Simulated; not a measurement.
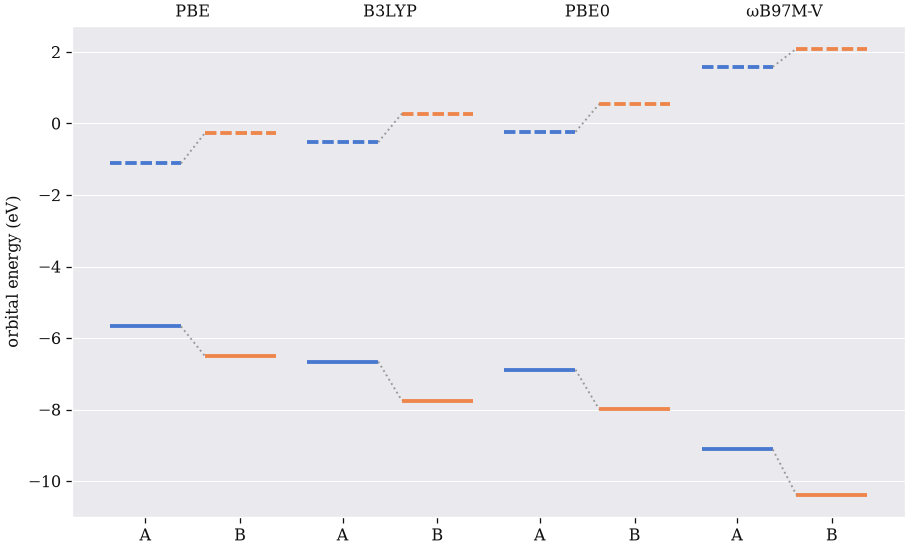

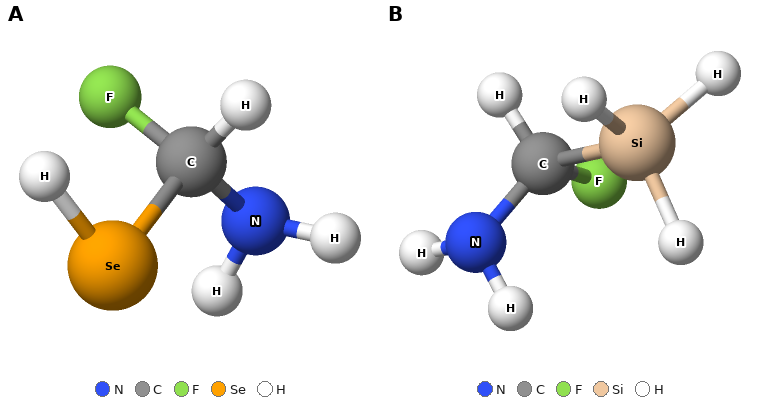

One change: A, CH₄FNSe (SMILES N[C@@H](F)[SeH]), becomes B, CH₆FNSi (SMILES N[C@H](F)[SiH3]). SeH on C is replaced by SiH₃. HOMO (solid) and LUMO (dashed) computed in def2-TZVPP at PBE0-D4/def2-TZVP geometries, both minima by their frequencies, gas phase. Empty levels above zero depend strongly on the basis.

### What does the change do to HOMO and LUMO?

PBE: the HOMO falls by 0.82 eV, the LUMO rises by 0.84 eV, and the separation goes from 4.55 to 6.22 eV. B3LYP: the HOMO falls by 1.09 eV, the LUMO rises by 0.80 eV, and the separation goes from 6.13 to 8.03 eV. PBE0: the HOMO falls by 1.11 eV, the LUMO rises by 0.78 eV, and the separation goes from 6.65 to 8.54 eV. ωB97M-V: the HOMO falls by 1.27 eV, the LUMO rises by 0.51 eV, and the separation goes from 10.70 to 12.48 eV.

### Do the functionals agree on the effect?

They agree on the direction for both levels; the HOMO shift lies between −1.27 and −0.82 eV and the LUMO shift between 0.51 and 0.84 eV, while the separations themselves differ by up to 6.3 eV between functionals.
